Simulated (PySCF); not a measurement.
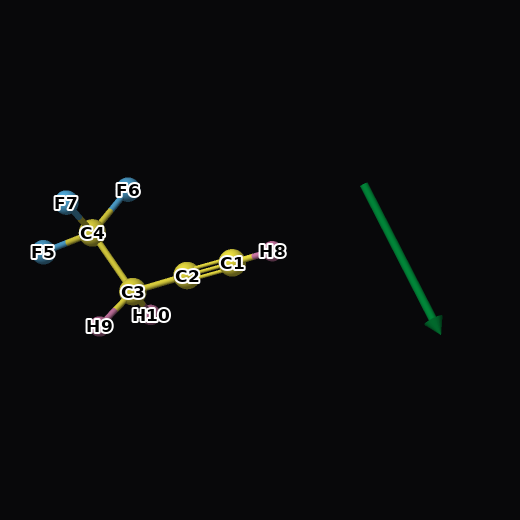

The arrow beside the molecule shows the direction of the dipole moment, from the negative to the positive end (its length means nothing). The geometry was computed by an optimisation with PBE0-D3(BJ)/def2-SVP. No frequency run is at hand to confirm it as a minimum. Method: B3LYP/def2-SVPD in tetrahydrofuran (IEF-PCM) (PySCF 2.14.0).

Estimate the dipole moment.

Answer. 2.37 D; it points from the side of F6, F7 to the side of H8 (the outermost atoms at the two ends).

The TDDFT B3LYP/def2-SVPD run behind this (10 atoms in its input) needed 28 s (wall time) on one thread of Arm Neoverse N1, with a peak memory of 0.79 GiB. The host was shared, so the time is rough.
